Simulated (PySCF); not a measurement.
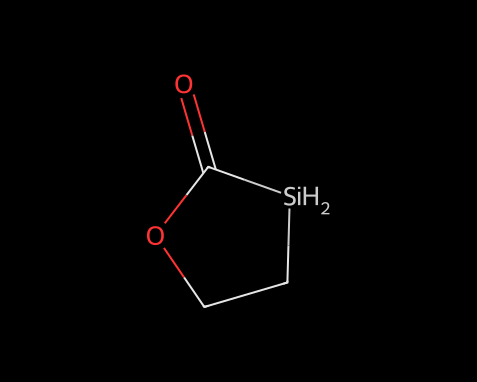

Skeletal drawing of a molecule.

**Transcribe the drawing into SMILES.**

O=C1OCC[SiH2]1

**What is the molecular formula?**

C3H6O2Si.

**An optimisation with PBE0-D3(BJ)/def2-SVP gave a structure of which point group?**

C1.

The parts below concern this one geometry. Atoms keep their numbers from picture to picture. The geometry was computed by an optimisation with PBE0-D3(BJ)/def2-SVP. No frequency run is at hand to confirm it as a minimum.

### Shape

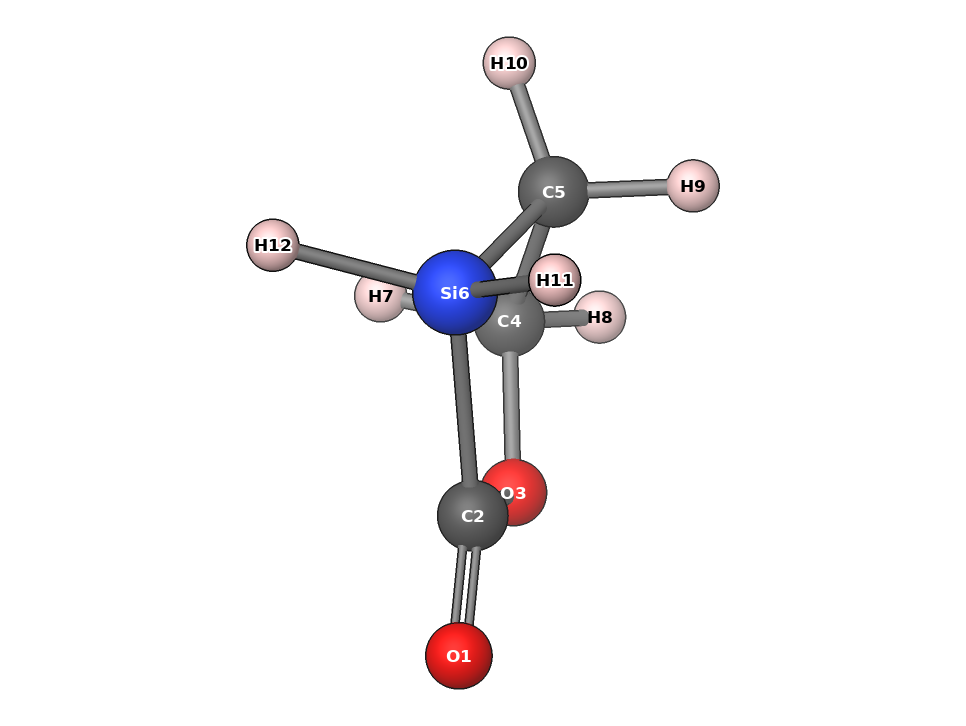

O3 lies behind C2. The molecule seen a little off the C2–O3 bond, C2 in front. Atoms fade into the background with distance from the viewer. No frequency run is at hand to confirm it as a minimum.

**What is the torsion angle Si6–C2–O3–C4? The sign is positive where the front bond must turn clockwise to cover the back bond.**

−8°, synperiplanar (eclipsed).

### Electronic properties

No frequency run is at hand to confirm it as a minimum. Level of theory: PBE0/pcSseg-1, gas phase (PySCF 2.14.0).

What does the calculation give?

- dipole moment: 4.72 D
- HOMO energy (Kohn–Sham orbital): −7.33 eV
- LUMO energy (Kohn–Sham orbital): −0.61 eV
- HOMO–LUMO gap: 6.72 eV

### NMR shielding

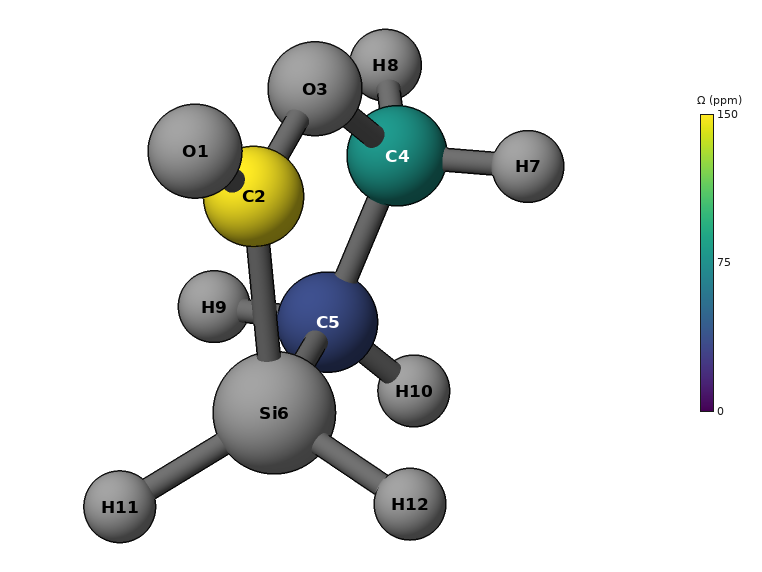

The C atoms are coloured by the span of their shielding tensor. No frequency run is at hand to confirm it as a minimum. Level of theory: GIAO ωB97X-D/pcSseg-1 NMR shielding, non-relativistic, gas phase (PySCF 2.14.0). Principal shieldings σ11 ≤ σ22 ≤ σ33, span Ω = σ33 − σ11, skew κ = 3(σiso − σ22)/Ω.

**Which C atom has the most anisotropic shielding?**

C2, with a span of 149 ppm.

Give the shielding tensors of the C atoms.

```
atom    σ11    σ22    σ33   σiso      Ω      κ
  C2  −93.1   37.5   55.9    0.1  149.0  −0.75
  C4   85.6  106.5  164.7  118.9   79.2   0.47
  C5  156.7  170.7  192.1  173.2   35.4   0.21
```

Shieldings and span in ppm.

### Ring current

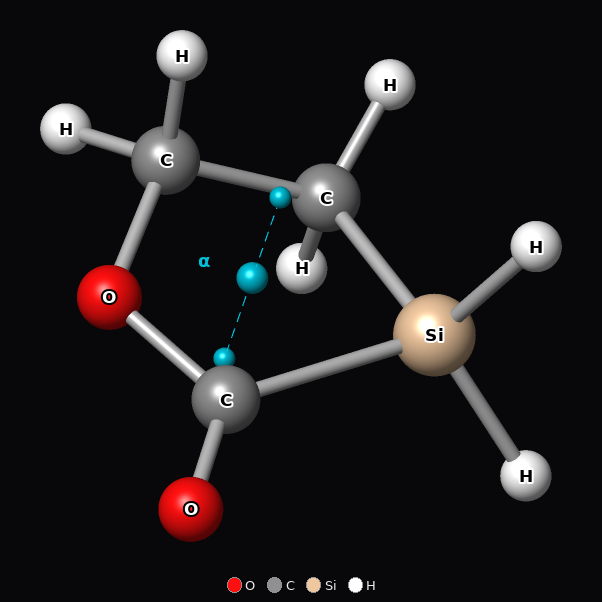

The small points mark where nucleus-independent chemical shifts (NICS) were computed: at the centre of each lettered ring and 1 Å above and below it. No frequency run is at hand to confirm it as a minimum. Properties computed with GIAO PBE/pcSseg-1 NMR shielding, non-relativistic, gas phase (PySCF 2.14.0).

Give NICS(0), NICS(1) and the out-of-plane component NICS(1)zz for each ring (means of the two sides).

| ring | members | NICS(0) | NICS(1) | NICS(1)zz |
| --- | --- | --- | --- | --- |
| α | C3OSi | −3.5 | −2.6 | −2.3 |

Values in ppm.

**What do the values say about the ring currents?**

Ring α: weak, as in a non-aromatic ring. NICS is one index among several.

### Quadrupole coupling

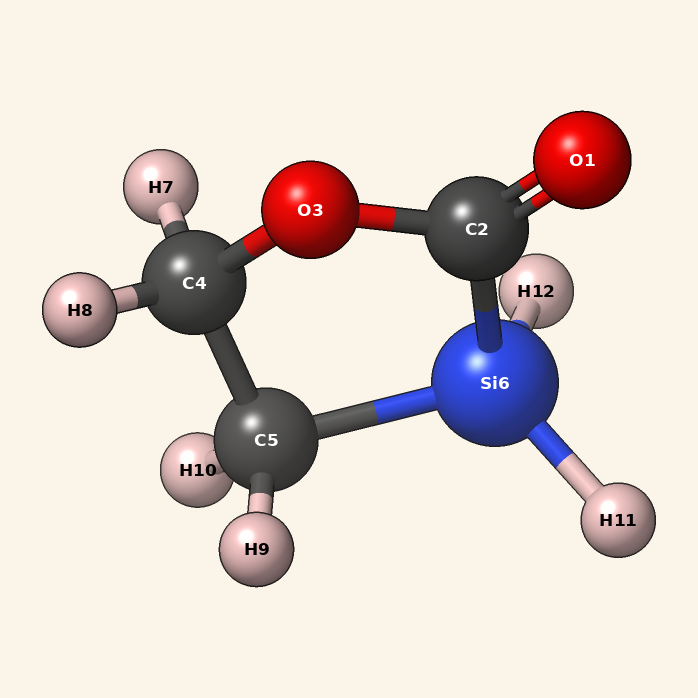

No frequency run is at hand to confirm it as a minimum. Electric field gradients from the ground-state density, PBE0/STO-3G (PySCF 2.14.0), non-relativistic apart from any core potentials.

Give the largest field-gradient component, the quadrupole coupling constant and the asymmetry for 17O at O1 (Q = −25.6 mb), 17O at O3 (Q = −25.6 mb).

| atom | V_zz (a.u.) | e²qQ/h (MHz) | η |
| --- | --- | --- | --- |
| O1 | −1.773 | 10.66 | 0.17 |
| O3 | 1.988 | −11.96 | 0.59 |

Wall times with 12 atoms in the input: PBE0/STO-3G NMR shielding, 3.5 s; PBE0/pcSseg-1 NMR shielding, 12 s; wB97X-D/pcSseg-1 NMR shielding, 16 s; PBE/pcSseg-1 NMR shielding, 18 s; PBE0-D3(BJ)/def2-SVP geometry optimisation, 68 s. They ran on one thread of Arm Neoverse V1. The times give a sense of scale, and aren't a controlled comparison. The hosts were shared with other jobs.
